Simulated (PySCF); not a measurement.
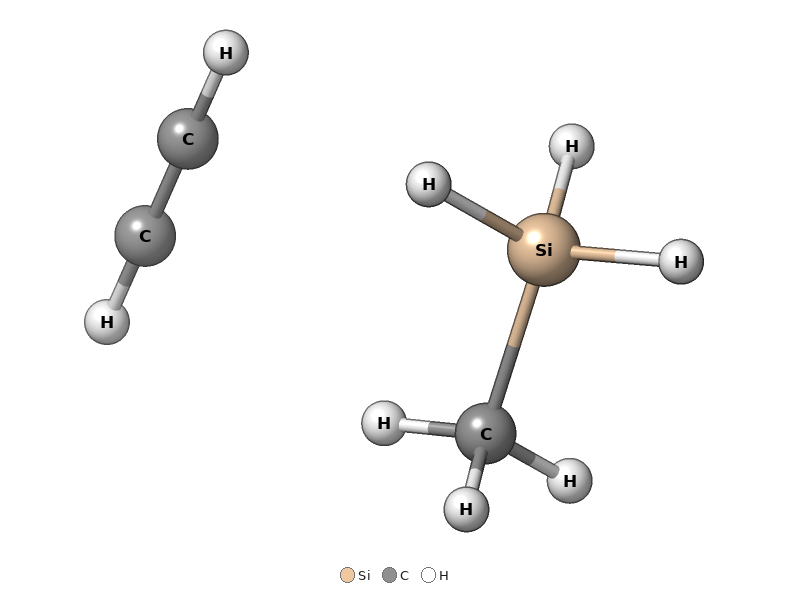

Computed geometry: PBE0-D4/def2-TZVP optimisation. No frequency run is at hand to confirm it as a minimum. Properties computed with RKS B3LYP-D4/def2-TZVPP, density fitting (PySCF 2.14.0).

Computed properties:

The species is C₃H₈Si.
- dispersion correction: −27.5 kJ/mol

The B3LYP-D4/def2-TZVPP run behind this (12 atoms in its input) needed 16 s of wall time on 4 threads of Arm Neoverse V2. The host was shared, so the time is rough.
